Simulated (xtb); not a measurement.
**Geometry relaxation of CH4O3W (part 2 of 2)**

Continued. System: CH4O3W, SMILES [CH3][W](=[O])(=[O])[OH]. Method: GFN2-xTB (xtb 6.7.1 later snapshot).  The settings are looser than a standard set-up, so the numbers are not reference values.

Geometry of the input (Å):
```
C  -0.8398  -0.7538  -0.5243
W  0.8837  0.1139  0.2292
O  1.4142  -0.9283  1.2382
O  1.9966  0.1878  -1.1418
O  0.2973  1.7441  0.8665
H  -0.7219  -1.8372  -0.9341
H  -1.6448  -1.0065  0.2399
H  -1.4750  -0.2331  -1.3144
H  0.1085  2.7023  1.2273
```

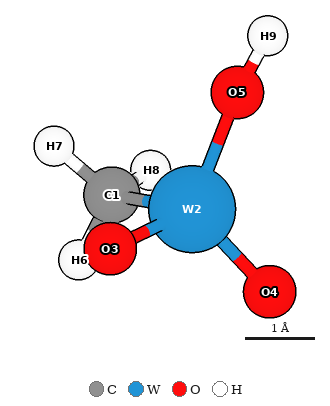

**Figure 1.** The geometry at step 2 of the log (ball-and-stick view, seen at a tilt; atoms are numbered from 1 in the order of the input).

What the program printed, continued
```
------------------------------------------------------------------------
 total energy gain   :        -0.0378945 Eh      -23.7792 kcal/mol
 total RMSD          :         0.1405473 a0        0.0744 Å
 total power (kW/mol):       -24.8730306 (step)-5442.0175 (real)
------------------------------------------------------------------------

 ANCopt (total)                0 d,  0 h,  0 min,  0.018 sec
 optimizer setup                ...        0 min,  0.000 sec (  0.311%)
 model hessian                  ...        0 min,  0.000 sec (  2.175%)
 ANC generation                 ...        0 min,  0.000 sec (  0.577%)
 coordinate transformation      ...        0 min,  0.000 sec (  0.141%)
 single point calculation       ...        0 min,  0.016 sec ( 89.002%)
 optimization log               ...        0 min,  0.000 sec (  1.455%)
 hessian update                 ...        0 min,  0.000 sec (  0.134%)
 rational function              ...        0 min,  0.000 sec (  1.585%)

================
 final structure:
================
$coord
       -1.71143641215201       -1.54339828561424       -1.02608622902040      c
        1.72936935501960        0.30780106835371        0.41176530378611      w
        2.70664855016786       -1.84791596975332        2.54124386820155      o
        3.57676528767402        0.41100673866925       -2.18598080304262      o
        0.58923751649380        3.37060659780151        1.61705452386436      o
       -1.31563691687427       -3.41951943683051       -1.84973103040330      h
       -3.10191321221922       -1.86363095698660        0.49493589261370      h
       -2.69715340254871       -0.46516910802646       -2.51763936831563      h
        0.25960829106093        5.02990479654665        2.30031297513622      h
$end

 Bond Distances (Angstroems)
 ---------------------------
C1-W2=2.2032         C1-H6=1.1043         C1-H7=1.1036         C1-H8=1.1048         W2-C1=2.2032         W2-O3=1.6848
W2-O4=1.6877         W2-O5=1.8433         O3-W2=1.6848         O4-W2=1.6877         O5-W2=1.8433         O5-H9=0.9655
H6-C1=1.1043         H7-C1=1.1036         H8-C1=1.1048         H9-O5=0.9655
 C  H  Rav=1.1042 sigma=0.0005  Rmin=1.1036  Rmax=1.1048     3
 O  H  Rav=0.9655 sigma=0.0000  Rmin=0.9655  Rmax=0.9655     1
 W  C  Rav=2.2032 sigma=0.0000  Rmin=2.2032  Rmax=2.2032     1
 W  O  Rav=1.7386 sigma=0.0740  Rmin=1.6848  Rmax=1.8433     3

 selected bond angles (degree)
 --------------------
H6-C1-W2=112.29                H7-C1-W2=111.56                H7-C1-H6=106.04                H8-C1-W2=114.03
H8-C1-H6=105.78                H8-C1-H7=106.59                O3-W2-C1=100.58                O4-W2-C1=102.23
O4-W2-O3=112.89                O5-W2-C1=103.88                O5-W2-O3=117.67                O5-W2-O4=116.29
H9-O5-W2=171.26

 selected dihedral angles (degree)
 ---------------------------------
O3-W2-C1-H6=301.31            O3-W2-C1-H7= 60.18            O3-W2-C1-H8=181.00            O4-W2-C1-H6= 57.75
O4-W2-C1-H7=176.63            O4-W2-C1-H8=297.45            O5-W2-C1-H6=179.11            O5-W2-C1-H7=297.99
O5-W2-C1-H8= 58.81            H9-O5-W2-C1=183.57            H9-O5-W2-O3= 73.50            H9-O5-W2-O4=295.00
           -------------------------------------------------
          |                Final Singlepoint                |
           -------------------------------------------------

          ...................................................
          :                      SETUP                      :
          :.................................................:
          :  # basis functions                  30          :
          :  # atomic orbitals                  29          :
          :  # shells                           15          :
          :  # electrons                        32          :
          :  max. iterations                   250          :
          :  Hamiltonian                  GFN2-xTB          :
          :  restarted?                      false          :
          :  GBSA solvation                  false          :
          :  PC potential                    false          :
          :  electronic temp.          300.0000000     K    :
          :  accuracy                    1.0000000          :
          :  -> integral cutoff          0.2500000E+02      :
          :  -> integral neglect         0.1000000E-07      :
          :  -> SCF convergence          0.1000000E-05 Eh   :
          :  -> wf. convergence          0.1000000E-03 e    :
          :  Broyden damping             0.4000000          :
          :  net charge                          0          :
          :  unpaired electrons                  0          :
          ...................................................

 iter      E             dE          RMSdq      gap      omega  full diag
   1    -18.9759871 -0.189760E+02  0.219E-04    3.99       0.0  T
   2    -18.9759871  0.110854E-08  0.873E-04    3.99      38.2  T
   3    -18.9759871 -0.117990E-08  0.312E-05    3.99    1068.5  T

   *** convergence criteria satisfied after 3 iterations ***

         #    Occupation            Energy/Eh            Energy/eV
      -------------------------------------------------------------
         1        2.0000           -0.7756376             -21.1062
       ...           ...                  ...                  ...
        10        2.0000           -0.4500907             -12.2476
        11        2.0000           -0.4398819             -11.9698
        12        2.0000           -0.4335884             -11.7985
        13        2.0000           -0.4198940             -11.4259
        14        2.0000           -0.4137179             -11.2578
        15        2.0000           -0.4064984             -11.0614
        16        2.0000           -0.3988256             -10.8526 (HOMO)
        17                         -0.2522717              -6.8647 (LUMO)
        18                         -0.2127159              -5.7883
        19                         -0.1864958              -5.0748
        20                         -0.1293946              -3.5210
        21                         -0.1174754              -3.1967
       ...                                ...                  ...
        29                          0.6463746              17.5887
      -------------------------------------------------------------
                  HL-Gap            0.1465539 Eh            3.9879 eV
             Fermi-level           -0.3255486 Eh           -8.8586 eV

 SCC (total)                   0 d,  0 h,  0 min,  0.003 sec
 SCC setup                      ...        0 min,  0.000 sec (  1.486%)
 Dispersion                     ...        0 min,  0.000 sec (  0.686%)
 classical contributions        ...        0 min,  0.000 sec (  0.205%)
 integral evaluation            ...        0 min,  0.001 sec ( 21.706%)
 iterations                     ...        0 min,  0.001 sec ( 32.629%)
 molecular gradient             ...        0 min,  0.001 sec ( 39.322%)
 printout                       ...        0 min,  0.000 sec (  3.538%)

         :::::::::::::::::::::::::::::::::::::::::::::::::::::
         ::                     SUMMARY                     ::
         :::::::::::::::::::::::::::::::::::::::::::::::::::::
         :: total energy             -18.861230227574 Eh    ::
         :: gradient norm              0.004989380791 Eh/a0 ::
         :: HOMO-LUMO gap              3.987935015053 eV    ::
         ::.................................................::
         :: SCC energy               -18.975980925445 Eh    ::
         :: -> isotropic ES            0.006509179459 Eh    ::
         :: -> anisotropic ES          0.006794042970 Eh    ::
         :: -> anisotropic XC          0.001460891742 Eh    ::
         :: -> dispersion             -0.005158363488 Eh    ::
         :: repulsion energy           0.114750697871 Eh    ::
         :: add. restraining           0.000000000000 Eh    ::
         :: total charge               0.000000000000 e     ::
         :::::::::::::::::::::::::::::::::::::::::::::::::::::

           -------------------------------------------------
          |                Property Printout                |
           -------------------------------------------------

    * Orbital Energies and Occupations

         #    Occupation            Energy/Eh            Energy/eV
      -------------------------------------------------------------
         1        2.0000           -0.7756376             -21.1062
       ...           ...                  ...                  ...
         4        2.0000           -0.6452371             -17.5578
         5        2.0000           -0.5972706             -16.2526
         6        2.0000           -0.5145386             -14.0013
         7        2.0000           -0.5139273             -13.9847
         8        2.0000           -0.4939810             -13.4419
         9        2.0000           -0.4912799             -13.3684
        10        2.0000           -0.4500907             -12.2476
        11        2.0000           -0.4398819             -11.9698
        12        2.0000           -0.4335884             -11.7985
        13        2.0000           -0.4198940             -11.4259
        14        2.0000           -0.4137179             -11.2578
        15        2.0000           -0.4064984             -11.0614
        16        2.0000           -0.3988256             -10.8526 (HOMO)
        17                         -0.2522717              -6.8647 (LUMO)
        18                         -0.2127159              -5.7883
        19                         -0.1864958              -5.0748
        20                         -0.1293946              -3.5210
        21                         -0.1174754              -3.1967
        22                         -0.0124777              -0.3395
        23                          0.0856516               2.3307
        24                          0.1655118               4.5038
        25                          0.1679567               4.5703
        26                          0.2382709               6.4837
        27                          0.4156058              11.3092
       ...                                ...                  ...
        29                          0.6463746              17.5887
      -------------------------------------------------------------
                  HL-Gap            0.1465539 Eh            3.9879 eV
             Fermi-level           -0.3255486 Eh           -8.8586 eV

     #   Z          covCN         q      C6AA      α(0)
     1   6          3.683    -0.244    25.647     7.252
     2  74          3.404     1.114   386.422    43.356
     3   8          0.830    -0.522    24.289     6.607
     4   8          0.830    -0.520    24.257     6.603
     5   8          1.632    -0.464    22.140     6.351
     6   1          0.923     0.112     1.680     2.027
     7   1          0.923     0.095     1.834     2.118
     8   1          0.923     0.093     1.848     2.126
     9   1          0.805     0.336     0.621     1.238

 Mol. C6AA /au·bohr⁶  :       1885.599704
 Mol. C8AA /au·bohr⁸  :     125568.062061
 Mol. α(0) /au        :         77.677529

Wiberg/Mayer (AO) data.
largest (>0.10) Wiberg bond orders for each atom

 ---------------------------------------------------------------------------
     #   Z sym  total        # sym  WBO       # sym  WBO       # sym  WBO
 ---------------------------------------------------------------------------
     1   6      3.907 --     2      1.037     8      0.905     7      0.902
                             6      0.895
     2  74      6.742 --     4      2.095     3      2.093     5      1.247
                             1      1.037
     3   8      2.351 --     2      2.093     4      0.111
     4   8      2.353 --     2      2.095     3      0.111
     5   8      2.272 --     2      1.247     9      0.831
     6   1      0.987 --     1      0.895
     7   1      0.991 --     1      0.902
     8   1      0.991 --     1      0.905
     9   1      0.887 --     5      0.831
 ---------------------------------------------------------------------------

Topologies differ in total number of bonds
Writing topology from bond orders to xtbtopo.mol

molecular dipole:
                 x           y           z       tot (Debye)
 q only:       -1.809       0.995       0.149
   full:       -2.005       1.824       0.517       7.013
molecular quadrupole (traceless):
                xx          xy          yy          xz          yz          zz
 q only:       -5.314       3.720       7.841       2.046       7.149      -2.527
  q+dip:       -6.771       5.590       9.424       2.856       8.565      -2.653
   full:       -6.950       5.491       9.677       2.823       8.750      -2.727

           -------------------------------------------------
          |                Geometry Summary                 |
           -------------------------------------------------

      molecular mass/u    :      247.8824912
   center of mass at/Å    :        0.8548205       0.1457277       0.1992761
  moments of inertia/u·Å² :        0.1437019E+03   0.1554972E+03   0.1698447E+03
rotational constants/cm⁻¹ :        0.1173097E+00   0.1084112E+00   0.9925320E-01

 * 7 selected distances

     #   Z          #   Z                                           value/Å
     2  74          3   8                                         1.6848184
     2  74          4   8                                         1.6877194
     2  74          5   8                                         1.8432848 (max)
     1   6          6   1                                         1.1043054
     1   6          7   1                                         1.1036211
     1   6          8   1                                         1.1048211
     5   8          9   1                                         0.9654792 (min)

 * 3 distinct bonds (by element types)

   Z      Z             #   av. dist./Å        max./Å        min./Å
   1 H    6 C           3     1.1042492     1.1048211     1.1036211
   1 H    8 O           1     0.9654792     0.9654792     0.9654792
   8 O   74 W           3     1.7386075     1.8432848     1.6848184

optimized geometry written to: xtbopt.coord

           -------------------------------------------------
          | TOTAL ENERGY              -18.861230227574 Eh   |
          | GRADIENT NORM               0.004989380791 Eh/α |
          | HOMO-LUMO GAP               3.987935015053 eV   |
           -------------------------------------------------

------------------------------------------------------------------------
------------------------------------------------------------------------
 total:
 *  cpu-time:     0 d,  0 h,  0 min,  0.037 sec
 * ratio c/w:     0.998 speedup
 SCF:
 *  cpu-time:     0 d,  0 h,  0 min,  0.007 sec
 * ratio c/w:     1.000 speedup
 ANC optimizer:
 *  cpu-time:     0 d,  0 h,  0 min,  0.022 sec
 * ratio c/w:     0.999 speedup
```

Standard error
```
normal termination of xtb
```

Trajectory as extended XYZ (Å, eV, eV/Å), 4 frames, from step=0 to step=3
```
9
Properties=species:S:1:pos:R:3 step=0 energy=-512.20906
C    -0.8398   -0.7538   -0.5243
W     0.8837    0.1139    0.2292
O     1.4142   -0.9283    1.2382
O     1.9966    0.1878   -1.1418
O     0.2973    1.7441    0.8665
H    -0.7219   -1.8372   -0.9341
H    -1.6448   -1.0065    0.2399
H    -1.4750   -0.2331   -1.3144
H     0.1085    2.7023    1.2273
9
Properties=species:S:1:pos:R:3 step=1 energy=-513.12951
C    -0.8904   -0.7959   -0.5337
W     0.9120    0.1574    0.2153
O     1.4278   -0.9733    1.2948
O     1.9658    0.2061   -1.1460
O     0.3019    1.7726    0.8572
H    -0.7080   -1.8272   -0.9659
H    -1.6509   -0.9883    0.2692
H    -1.4551   -0.2406   -1.3269
H     0.1158    2.6784    1.2227
9
Properties=species:S:1:pos:R:3 step=2 energy=-513.23177
C    -0.8974   -0.8088   -0.5452
W     0.9182    0.1666    0.2186
O     1.4270   -0.9866    1.3235
O     1.9177    0.2206   -1.1458
O     0.3098    1.7786    0.8702
H    -0.7101   -1.8112   -0.9719
H    -1.6325   -0.9844    0.2637
H    -1.4425   -0.2521   -1.3288
H     0.1286    2.6665    1.2025
9
Properties=species:S:1:pos:R:3 step=3 energy=-513.24022
C    -0.9056   -0.8167   -0.5430
W     0.9151    0.1629    0.2179
O     1.4323   -0.9779    1.3448
O     1.8927    0.2175   -1.1568
O     0.3118    1.7836    0.8557
H    -0.6962   -1.8095   -0.9788
H    -1.6415   -0.9862    0.2619
H    -1.4273   -0.2462   -1.3323
H     0.1374    2.6617    1.2173
```

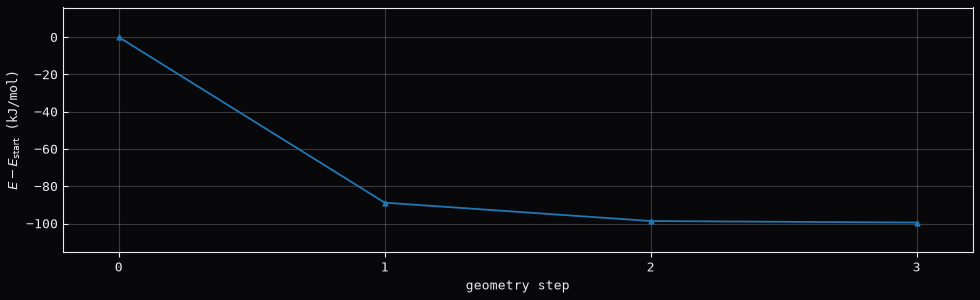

**Figure 2.** Progress of the relaxation, step by step (steps are counted from 0).

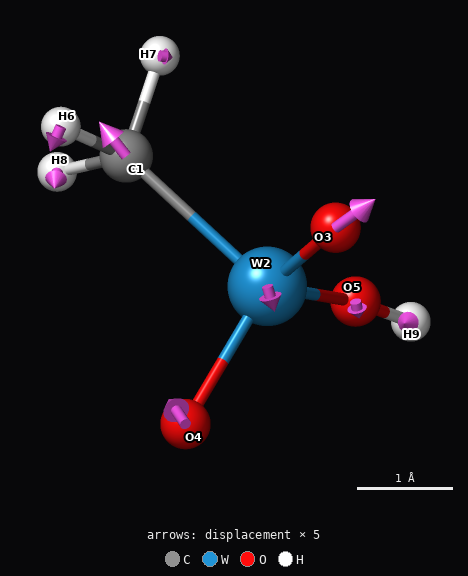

**Figure 3.** The starting structure with the displacements as pink arrows, magnified 5 times (ball-and-stick view, seen at an oblique angle). The two geometries are laid on each other by the best rigid fit. The atom that moves furthest after the best rigid fit is O3 (0.12 Å). By element the largest moves are O 0.12 Å, C 0.09 Å, W 0.06 Å, H 0.06 Å. Among the contacts that change: W2–O3 1.545 → 1.685 Å, C1–W2 2.071 → 2.203 Å, W2–O4 1.767 → 1.688 Å, O5–H9 1.041 → 0.965 Å. Among the angles that change: H6–C1–H7 95.8° → 106.0°, W2–C1–H8 121.6° → 114.0°, H7–C1–H8 99.9° → 106.6°. Over 3 geometry steps the energy falls by 99.5 kJ/mol. (Atoms are counted from 1 in the order of the input.)

Summary

| quantity | value |
| --- | --- |
| outcome | converged |
| electrons treated | 32 |
| total energy | −18.861230 hartree |
| dispersion energy | −0.005158 hartree |
| basis functions | 30 |
| HOMO | −10.85 eV |
| LUMO | −6.86 eV |
| dipole moment | 7.01 D |
| peak memory | 0.072 GiB |

Settings noted for this run: method = gfn2-xtb; task = optimise; opt_level = crude; x = {}; partner = base. These settings are looser than, or depart from, a standard set-up, so the numbers are not reference values for this system.
